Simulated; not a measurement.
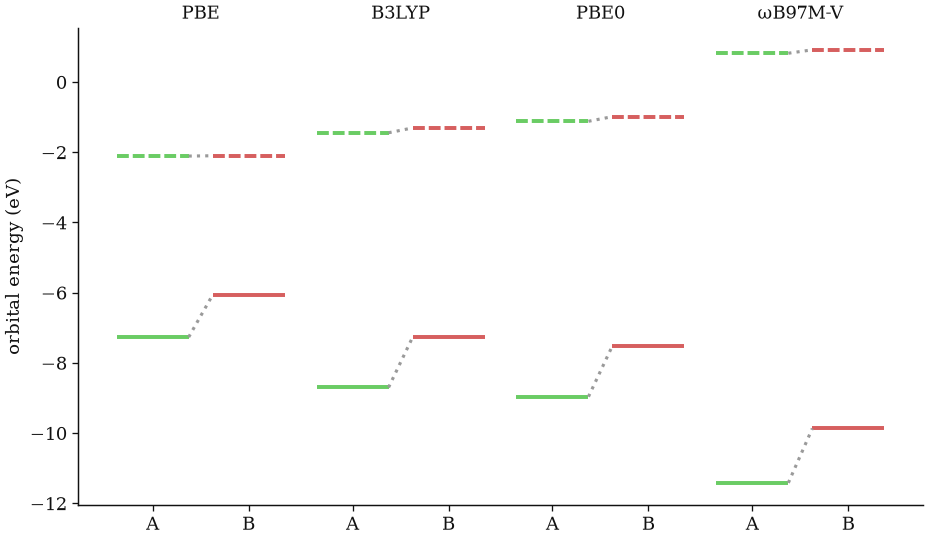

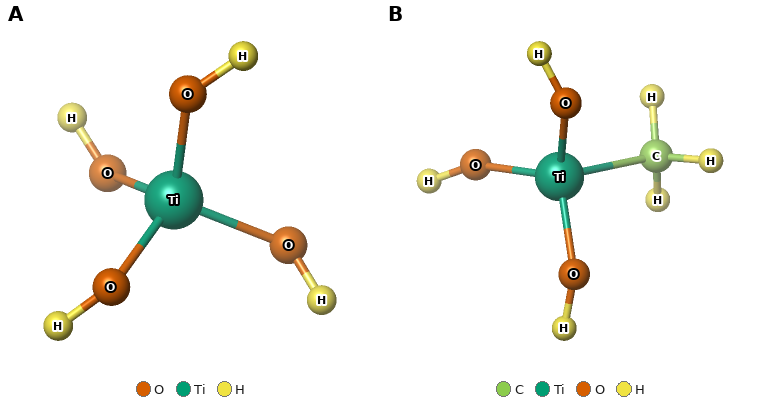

One change: A, TiH₄O₄ (SMILES [OH][Ti]([OH])([OH])[OH]), becomes B, CH₆O₃Ti (SMILES [CH3][Ti]([OH])([OH])[OH]). OH on Ti is replaced by CH₃. HOMO (solid) and LUMO (dashed) computed in def2-TZVPP at PBE0-D4/def2-TZVP geometries, both minima by their frequencies, gas phase. Empty levels above zero depend strongly on the basis.

Question: What does the change do to HOMO and LUMO?

Answer: PBE: the HOMO rises by 1.20 eV, the LUMO hardly moves, and the separation goes from 5.16 to 3.96 eV. B3LYP: the HOMO rises by 1.43 eV, the LUMO rises by 0.14 eV, and the separation goes from 7.26 to 5.97 eV. PBE0: the HOMO rises by 1.45 eV, the LUMO rises by 0.13 eV, and the separation goes from 7.85 to 6.53 eV. ωB97M-V: the HOMO rises by 1.55 eV, the LUMO rises by 0.10 eV, and the separation goes from 12.24 to 10.79 eV.

Question: Do the functionals agree on the effect?

Answer: They agree on the direction for both levels; the HOMO shift lies between 1.20 and 1.55 eV and the LUMO shift between 0.01 and 0.14 eV, while the separations themselves differ by up to 7.1 eV between functionals.
